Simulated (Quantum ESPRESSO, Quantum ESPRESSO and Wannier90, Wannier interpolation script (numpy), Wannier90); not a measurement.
# Spin Hall response of 1T OsBr2 monolayer

Wanted: a Wannier model of 1T OsBr2 monolayer with spin–orbit coupling and its spin Hall conductivity.

Calculated with Quantum ESPRESSO and Wannier90; PBE, plane waves, spinors with spin–orbit coupling; Wannier interpolation.

**1. Set-up**

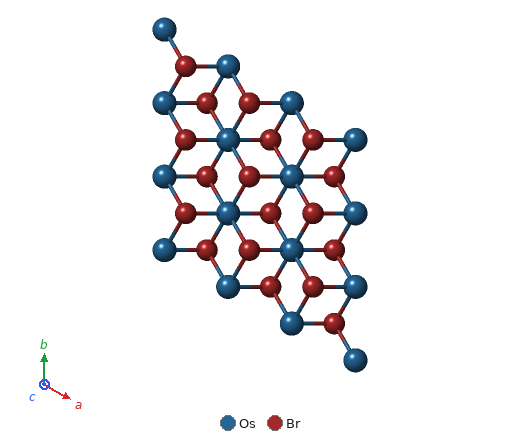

Start, viewed from above; osmium blue, bromine red. 3×3×1 cells are drawn. Some periodic images of atoms are drawn too.

The cell holds 3 atoms: 1 Os and 2 Br. Its edges and angles: a = 3.622 Å, b = 3.622 Å, c = 16.050 Å, α = 90.0°, β = 90.0°, γ = 120.0°. own sheet built from covalent radii, 13 A of vacuum; start for a relaxation. Vacuum lies along c.

 

**2. Coarse relaxation**

The built sheet is only a guess, so atoms and in-plane cell are relaxed first, cheaply: no spin–orbit coupling and a coarse mesh. The height of the cell is held.

The input, relax.in:

```
&control
  calculation = 'vc-relax', prefix = 'w', outdir = './tmp', pseudo_dir = './pseudo', forc_conv_thr = 2e-03, etot_conv_thr = 1e-5, nstep = 45
/
&system
  ibrav = 0, nat = 3, ntyp = 2
  ecutwfc = 67
  occupations = 'smearing', smearing = 'fd', degauss = 0.003675
  nspin = 2
  starting_magnetization(1) = 0.188
/
&electrons
  conv_thr = 1e-09, mixing_beta = 0.4, electron_maxstep = 100
/
&ions
/
&cell
  cell_dofree = '2Dxy', press_conv_thr = 2.0
/
CELL_PARAMETERS angstrom
 3.6220800000 0.0000000000 0.0000000000
 -1.8110400000 3.1368130000 0.0000000000
 0.0000000000 0.0000000000 16.0500000000
ATOMIC_SPECIES
 Os 1.0 Os.upf
 Br 1.0 Br.upf
ATOMIC_POSITIONS crystal
 Os 0.0000000000 0.0000000000 0.5000000000
 Br 0.3333333300 0.6666666700 0.5949097900
 Br 0.6666666700 0.3333333300 0.4050902100
K_POINTS automatic
 5 5 1 0 0 0
```

Launch:

```
OMP_NUM_THREADS=1 mpirun -n 4 pw.x -nk 4 -in relax.in > relax.out
```

Output:

```text
[excerpt: banner, timings and solver notes left out]
Program PWSCF v.7.5 starts
     bravais-lattice index     =            0
     lattice parameter (alat)  =       6.8447  a.u.
     unit-cell volume          =    1230.6040 (a.u.)^3
     number of atoms/cell      =            3
     number of atomic types    =            2
     number of electrons       =        30.00
     number of Kohn-Sham states=           19
[...]
Called by *egterg:
     Called by h_psi:
                                        0.00s GPU  (    1536 calls)
     General routines
     Parallel routines
=------------------------------------------------------------------------------=
   JOB DONE.
=------------------------------------------------------------------------------=
=------------------------------------------------------------------------------=
   JOB DONE.
=------------------------------------------------------------------------------=
[key lines of the parts left out:]
!    total energy              =    -265.23157739 Ry
total magnetization       =     0.00 Bohr mag/cell
the Fermi energy is     1.0809 ev
convergence has been achieved in  14 iterations
```

It took 3 min on 4 MPI ranks of Arm Neoverse V1, shared host; 12 min of CPU time.

Over 12 geometries the lattice constant goes from 3.622 to 3.818 Å and the thickness between the outer atoms from 3.05 to 2.53 Å; the total force ends at 3.0e-4 eV/Å.

**3. Relaxation**

A finer mesh and a tighter force limit carry the relaxation on; a new start also renews the basis for the changed cell.

The input, relax.in:

```
&control
  calculation = 'vc-relax', prefix = 'w', outdir = './tmp', pseudo_dir = './pseudo', forc_conv_thr = 4e-04, etot_conv_thr = 1e-5, nstep = 45
/
&system
  ibrav = 0, nat = 3, ntyp = 2
  ecutwfc = 67
  occupations = 'smearing', smearing = 'fd', degauss = 0.003675
  nspin = 2
  starting_magnetization(1) = 0.188
/
&electrons
  conv_thr = 1e-09, mixing_beta = 0.4, electron_maxstep = 100
/
&ions
/
&cell
  cell_dofree = '2Dxy', press_conv_thr = 0.5
/
CELL_PARAMETERS angstrom
 3.8180061617 0.0000000000 0.0000000000
 -1.9090030808 3.3064903278 0.0000000000
 0.0000000000 0.0000000000 16.0500000000
ATOMIC_SPECIES
 Os 1.0 Os.upf
 Br 1.0 Br.upf
ATOMIC_POSITIONS crystal
 Os 0.0000000000 -0.0000000000 0.5000000000
 Br 0.3333333333 0.6666666667 0.5787587361
 Br 0.6666666667 0.3333333333 0.4212412639
K_POINTS automatic
 7 7 1 0 0 0
```

Output:

```text
[excerpt: banner, timings and solver notes left out]
[banner, memory and clock lines left out]
     bravais-lattice index     =            0
     lattice parameter (alat)  =       7.2150  a.u.
     unit-cell volume          =    1367.3369 (a.u.)^3
     number of atoms/cell      =            3
     number of atomic types    =            2
     number of electrons       =        30.00
[...]
-0.00000075   0.00000000   0.00000000           -0.11        0.00        0.00
   0.00000000  -0.00000075   0.00000000            0.00       -0.11        0.00
   0.00000000   0.00000000  -0.00000335            0.00        0.00       -0.49
     XML data file, charge density, pseudopotentials, collected wavefunctions
                                        0.00s GPU  (    1462 calls)
                                        0.00s GPU  (    1462 calls)
[key lines of the parts left out:]
!    total energy              =    -265.23151367 Ry
total magnetization       =    -0.00 Bohr mag/cell
the Fermi energy is     1.0617 ev
convergence has been achieved in  14 iterations
```

The job ended after 3 min (4 MPI ranks).

Over 9 geometries the lattice constant goes from 3.818 to 3.827 Å and the thickness between the outer atoms from 2.53 to 2.52 Å; the total force ends at 0.010 eV/Å.

**4. The state with spin–orbit coupling**

Without spin–orbit coupling the anomalous Hall conductivity of a collinear magnet vanishes, so the run uses two-component states. It also sets the energy scale for the windows of the Wannier step. With the coupling on, the direction of the moments lowers the symmetry and decides which components may be finite.

Starting order: parallel moments, majority spin along (0.00, 0.00, 1.00).

The input, scf.in:

```
&control
  calculation = 'scf', prefix = 'w', outdir = './tmp', pseudo_dir = './pseudo'
/
&system
  ibrav = 0, nat = 3, ntyp = 2
  ecutwfc = 63
  occupations = 'smearing', smearing = 'fd', degauss = 0.003675
  nbnd = 39
  noncolin = .true., lspinorb = .true.
  starting_magnetization(1) = 0.188, angle1(1) = 0.0000, angle2(1) = 0.0000
/
&electrons
  conv_thr = 1e-09, mixing_beta = 0.4, mixing_mode = 'local-TF', electron_maxstep = 100
/
CELL_PARAMETERS angstrom
 3.82660193 0.00000000 0.00000000
 -1.91330096 3.31393448 0.00000000
 0.00000000 0.00000000 16.05000000
ATOMIC_SPECIES
 Os 1.0 Os.upf
 Br 1.0 Br.upf
ATOMIC_POSITIONS crystal
 Os 0.00000000 0.00000000 0.50000000
 Br 0.33333333 0.66666667 0.57855284
 Br 0.66666667 0.33333333 0.42144716
K_POINTS automatic
 8 8 1 0 0 0
```

Launch:

```
OMP_NUM_THREADS=1 mpirun -n 4 pw.x -nk 4 -in scf.in > scf.out
```

Output:

```text
[excerpt: banner, timings and solver notes left out]
[banner, memory and clock lines left out]
     bravais-lattice index     =            0
     lattice parameter (alat)  =       7.2312  a.u.
     unit-cell volume          =    1373.5006 (a.u.)^3
     number of atoms/cell      =            3
     number of atomic types    =            2
     number of electrons       =        30.00
     number of Kohn-Sham states=           39
     kinetic-energy cutoff     =      63.0000  Ry
     charge density cutoff     =     252.0000  Ry
     scf convergence threshold =      1.0E-09
     mixing beta               =       0.4000
     number of iterations used =            8  local-TF  mixing
     Exchange-correlation= PBE
                           (   1   4   3   4   0   0   0)
     Noncollinear calculation with spin-orbit
     celldm(1)=   7.231230  celldm(2)=   0.000000  celldm(3)=   0.000000
     celldm(4)=   0.000000  celldm(5)=   0.000000  celldm(6)=   0.000000
     crystal axes: (cart. coord. in units of alat)
               a(1) = (   1.000000   0.000000   0.000000 )
               a(2) = (  -0.500000   0.866025   0.000000 )
               a(3) = (   0.000000   0.000000   4.194322 )
     reciprocal axes: (cart. coord. in units 2 pi/alat)
               b(1) = (  1.000000  0.577350 -0.000000 )
               b(2) = (  0.000000  1.154701  0.000000 )
               b(3) = (  0.000000 -0.000000  0.238418 )
     PseudoPot. # 1 for Os read from file:
     ./pseudo/Os.upf
     Pseudo is Norm-conserving + core correction, Zval = 16.0
     Generated using ONCVPSP code by D. R. Hamann
     PseudoPot. # 2 for Br read from file:
     ./pseudo/Br.upf
     Pseudo is Norm-conserving + core correction, Zval =  7.0
     Generated using ONCVPSP code by D. R. Hamann
     atomic species   valence    mass     pseudopotential
     Os               16.00     1.00000     Os( 1.00)
     Br                7.00     1.00000     Br( 1.00)
     12 Sym. Ops., with inversion, found
   Cartesian axes
     site n.     atom                  positions (alat units)
         1        Os     tau(   1) = (   0.0000000   0.0000000   2.0971609  )
         2        Br     tau(   2) = (  -0.0000000   0.5773503   2.4266368  )
         3        Br     tau(   3) = (   0.5000000   0.2886751   1.7676850  )
     number of k points=    10  Fermi-Dirac smearing, width (Ry)=  0.0037
                       cart. coord. in units 2pi/alat
        k(    1) = (   0.0000000   0.0000000   0.0000000), wk =   0.0156250
[... cut ...]
    -0.9843  -0.9842  -0.3662  -0.3661   0.0619   0.0621   2.5082   2.5082
     2.6623   2.6624   4.4996   4.4996   5.1390   5.1392   6.8346
          k = 0.1250 0.2165 0.0000 ( 11573 PWs)   bands (ev):
   -84.6463 -84.6461 -53.0880 -53.0879 -41.0119 -41.0117 -40.9167 -40.9166
   -16.7005 -16.7005 -15.8708 -15.8708  -5.9226  -5.9225  -5.7618  -5.7617
    -5.3647  -5.3646  -4.3803  -4.3802  -3.6821  -3.6821  -2.6236  -2.6236
    -0.6944  -0.6943  -0.4416  -0.4415   0.5069   0.5069   1.7710   1.7710
     2.1294   2.1294   4.4365   4.4367   5.0368   5.0369   5.3785
          k = 0.1250 0.3608 0.0000 ( 11613 PWs)   bands (ev):
   -84.6462 -84.6460 -53.0891 -53.0891 -41.0198 -41.0197 -40.9176 -40.9175
   -16.3988 -16.3988 -15.9249 -15.9249  -6.2649  -6.2648  -5.7373  -5.7372
    -5.2140  -5.2139  -4.5946  -4.5946  -4.1543  -4.1542  -2.9425  -2.9425
    -0.6758  -0.6757  -0.2547  -0.2546   0.3676   0.3677   1.9011   1.9011
     2.1498   2.1499   4.9637   4.9638   5.4693   5.4697   5.7805
          k = 0.1250 0.5052 0.0000 ( 11609 PWs)   bands (ev):
   -84.6461 -84.6459 -53.0899 -53.0899 -41.0254 -41.0252 -40.9182 -40.9181
   -16.1374 -16.1374 -15.9934 -15.9934  -6.7828  -6.7826  -5.5979  -5.5978
    -4.9784  -4.9783  -4.5844  -4.5843  -4.2361  -4.2361  -3.4521  -3.4521
    -0.7177  -0.7177  -0.3323  -0.3322   0.1753   0.1755   2.2191   2.2191
     2.4642   2.4642   4.7529   4.7529   5.8185   5.8186   6.6700
          k = 0.2500 0.4330 0.0000 ( 11611 PWs)   bands (ev):
   -84.6461 -84.6459 -53.0899 -53.0899 -41.0252 -41.0250 -40.9184 -40.9183
   -16.1631 -16.1631 -15.9679 -15.9679  -6.4525  -6.4524  -5.7466  -5.7465
    -5.3774  -5.3774  -4.4696  -4.4695  -4.3431  -4.3431  -3.4158  -3.4158
    -0.5055  -0.5055  -0.3342  -0.3341   0.3336   0.3337   1.9242   1.9243
     2.3283   2.3283   5.3667   5.3667   5.9832   5.9832   6.5301
          k = 0.2500 0.5774 0.0000 ( 11613 PWs)   bands (ev):
   -84.6461 -84.6459 -53.0903 -53.0902 -41.0274 -41.0272 -40.9188 -40.9187
   -16.0450 -16.0449 -16.0011 -16.0011  -6.5398  -6.5397  -5.7280  -5.7280
    -5.5326  -5.5326  -4.4163  -4.4163  -4.1358  -4.1357  -3.8203  -3.8203
    -0.6524  -0.6524  -0.1747  -0.1747   0.3489   0.3490   2.0486   2.0486
     2.2790   2.2790   5.3532   5.3532   6.7382   6.7383   7.1316
     the Fermi energy is     1.1132 ev
!    total energy              =    -265.61004185 Ry
     estimated scf accuracy    <          3.4E-10 Ry
     smearing contrib. (-TS)   =      -0.00000024 Ry
     internal energy E=F+TS    =    -265.61004160 Ry
     The total energy is F=E-TS. E is the sum of the following terms:
     one-electron contribution =    -846.61166287 Ry
     hartree contribution      =     424.16227006 Ry
     xc contribution           =     -62.18685847 Ry
     ewald contribution        =     219.02620967 Ry
     total magnetization       =    -0.00    -0.00    -0.00 Bohr mag/cell
     absolute magnetization    =     0.00 Bohr mag/cell
     convergence has been achieved in  16 iterations
     XML data file, charge density, pseudopotentials, collected wavefunctions
                                        0.00s GPU  (     389 calls)
                                        0.00s GPU  (     389 calls)
```

It took 2.1 min on 4 MPI ranks.

Numbers from this step:

* Fermi energy: 1.113 eV
* magnetization: 0, 0, 0 μB
* absolute magnetization: 0 μB

The spin moment in the sphere vanishes on all atoms.

The moments are lost.

**5. States along a path**

A path that lies mostly off the mesh serves as the test of the interpolation.

The input, bands.in:

```
&control
  calculation = 'bands', prefix = 'w', outdir = './tmp', pseudo_dir = './pseudo', verbosity = 'low'
/
&system
  ibrav = 0, nat = 3, ntyp = 2
  ecutwfc = 63
  occupations = 'smearing', smearing = 'fd', degauss = 0.003675
  nbnd = 39
  noncolin = .true., lspinorb = .true.
  starting_magnetization(1) = 0.188, angle1(1) = 0.0000, angle2(1) = 0.0000
/
&electrons
  conv_thr = 1e-09, mixing_beta = 0.4, mixing_mode = 'local-TF', electron_maxstep = 100, diago_full_acc = .true.
/
CELL_PARAMETERS angstrom
 3.82660193 0.00000000 0.00000000
 -1.91330096 3.31393448 0.00000000
 0.00000000 0.00000000 16.05000000
ATOMIC_SPECIES
 Os 1.0 Os.upf
 Br 1.0 Br.upf
ATOMIC_POSITIONS crystal
 Os 0.00000000 0.00000000 0.50000000
 Br 0.33333333 0.66666667 0.57855284
 Br 0.66666667 0.33333333 0.42144716
K_POINTS crystal_b
4
 0.00000000 0.00000000 0.00000000 10
 0.50000000 0.00000000 0.00000000 10
 0.33333333 0.33333333 0.00000000 10
 0.00000000 0.00000000 0.00000000 10
```

Launch:

```
OMP_NUM_THREADS=1 mpirun -n 4 pw.x -nk 4 -in bands.in > bands.out
```

Output:

```text
[excerpt: banner, timings and solver notes left out]
[banner, memory and clock lines left out]
     bravais-lattice index     =            0
     lattice parameter (alat)  =       7.2312  a.u.
     unit-cell volume          =    1373.5006 (a.u.)^3
     number of atoms/cell      =            3
     number of atomic types    =            2
     number of electrons       =        30.00
     number of Kohn-Sham states=           39
     kinetic-energy cutoff     =      63.0000  Ry
     charge density cutoff     =     252.0000  Ry
     Exchange-correlation= PBE
[...]
2.6659   2.6659   3.3132   3.3132   4.4814   4.4814   4.6177
          k = 0.0000 0.0000 0.0000 ( 11555 PWs)   bands (ev):
   -84.6461 -84.6461 -53.0865 -53.0865 -41.0029 -41.0028 -40.9154 -40.9154
   -17.0022 -17.0022 -15.8193 -15.8192  -6.0952  -6.0951  -5.5885  -5.5884
    -5.5285  -5.5285  -3.2970  -3.2970  -2.7460  -2.7459  -2.5897  -2.5896
    -1.0903  -1.0903  -0.9385  -0.9383   0.1108   0.1108   2.6200   2.6200
     2.7521   2.7521   3.2142   3.2142   4.3169   4.3169   4.4875
     XML data file, pseudopotentials, collected wavefunctions
                                        0.00s GPU  (     906 calls)
                                        0.00s GPU  (     906 calls)
```

Run time: 3 min. Hardware: 4 MPI ranks; 12 min of CPU time.

**6. Non-self-consistent run**

This interface needs every point of a uniform mesh, without symmetry, and many empty states for the outer window.

The input, nscf.in:

```
&control
  calculation = 'nscf', prefix = 'w', outdir = './tmp', pseudo_dir = './pseudo', verbosity = 'low'
/
&system
  ibrav = 0, nat = 3, ntyp = 2
  ecutwfc = 63
  occupations = 'smearing', smearing = 'fd', degauss = 0.003675
  nbnd = 102
  noncolin = .true., lspinorb = .true.
  starting_magnetization(1) = 0.188, angle1(1) = 0.0000, angle2(1) = 0.0000
  nosym = .true., noinv = .true.
/
&electrons
  conv_thr = 1e-09, mixing_beta = 0.4, mixing_mode = 'local-TF', electron_maxstep = 100, diago_full_acc = .true.
/
CELL_PARAMETERS angstrom
 3.82660193 0.00000000 0.00000000
 -1.91330096 3.31393448 0.00000000
 0.00000000 0.00000000 16.05000000
ATOMIC_SPECIES
 Os 1.0 Os.upf
 Br 1.0 Br.upf
ATOMIC_POSITIONS crystal
 Os 0.00000000 0.00000000 0.50000000
 Br 0.33333333 0.66666667 0.57855284
 Br 0.66666667 0.33333333 0.42144716
K_POINTS crystal
16
 0.0000000000 0.0000000000 0.0000000000 0.06250000
 0.0000000000 0.2500000000 0.0000000000 0.06250000
 0.0000000000 0.5000000000 0.0000000000 0.06250000
 ... (the rest of the uniform mesh)
```

Launch:

```
OMP_NUM_THREADS=1 mpirun -n 4 pw.x -nk 4 -in nscf.in > nscf.out
```

Output:

```text
[excerpt: banner, timings and solver notes left out]
[banner, memory and clock lines left out]
     bravais-lattice index     =            0
     lattice parameter (alat)  =       7.2312  a.u.
     unit-cell volume          =    1373.5006 (a.u.)^3
     number of atoms/cell      =            3
     number of atomic types    =            2
     number of electrons       =        30.00
     number of Kohn-Sham states=          102
     kinetic-energy cutoff     =      63.0000  Ry
     charge density cutoff     =     252.0000  Ry
[...]
11.7553  11.7554  11.9736  11.9737  12.3966  12.3966  12.6060  12.6061
    13.8402  13.8403  14.0385  14.0385  14.2753  14.2753  14.5125  14.5125
    15.1709  15.1709  15.6982  15.6983  15.8838  15.8839  16.0463  16.0464
    16.4928  16.4928  16.9153  16.9154  18.0554  18.0555  18.4952  18.4952
    18.8459  18.8459  18.8887  18.8887  19.5641  19.5642
     the Fermi energy is     1.1006 ev
     (compare with:     1.1132 eV, computed in scf)
     XML data file, pseudopotentials, collected wavefunctions
                                        0.00s GPU  (     268 calls)
                                        0.00s GPU  (     268 calls)
```

Elapsed: 4.9 min, on 4 MPI ranks; 19 min of CPU time.

**7. Overlaps, projections and spin matrices**

Overlaps between neighbouring points give spreads and the position operator; the spin matrices serve the spin current.

The input, pw2wan.in:

```
&inputpp
  outdir = './tmp', prefix = 'w', seedname = 'w'
  write_mmn = .true., write_amn = .true., write_spn = .true., spn_formatted = .true.
/
```

Launch:

```
OMP_NUM_THREADS=1 mpirun -n 4 pw2wannier90.x -in pw2wan.in > pw2wannier90.out
```

Output:

```text
[excerpt: banner, timings and solver notes left out]
[banner, memory and clock lines left out]
     Reading nscf_save data
     ./tmp/w.save/
     IMPORTANT: XC functional enforced from input :
     Exchange-correlation= PBE
                           (   1   4   3   4   0   0   0)
     Any further DFT definition will be discarded
     Please, verify this is what you really want
     Reading collected, re-writing distributed wavefunctions
      Spin CASE ( non-collinear )
  Wannier mode is: standalone
  -----------------
  *** Reading nnkp
  -----------------
[...]
0.000000    0.000000    2.097161  2  1  1    1.000000
[... cut ...]
  *** Compute  A projections
  Number of local k points =       16
  AMN calculated
  ---------------
  *** Compute  M
  ---------------
  Number of local k points =       16
  MMN calculated
  ------------------
  *** Compute  Spin
  ------------------
  Number of local k points =       16
  SPIN calculated
  *** Orbital terms are not computed
  *** SHC terms are not computed
  ----------------
  *** Write bands
  ----------------
  *** Plot info is not printed
  *** Parity info is not printed
  ------------
  *** Stop pp
  ------------
     Internal routines:
     Internal routines:
```

The job ended after 36 s (4 MPI ranks; 2.4 min of CPU time).

(Continued in part 2 of 2.)

[Logs and program files are shortened in this print: banners, set-up blocks, solver, clock and traceback lines can be left out without a mark of their own.]

[Logs are printed without paths, hosts, clocks, repeated set-up lines and the standing remarks that a program may print on its own settings, such as how far it seeks lower states.]

[Hosts, paths, dates, database ids (printed as entryN), source tags and the programs' standing remarks are cut or masked in the printed files.]

[Where a cell is said to come from a database of computed structures, the database is the Materials Project.]

[Lattice constants of own cells that a recipe calls measured were typed without a cited source.]
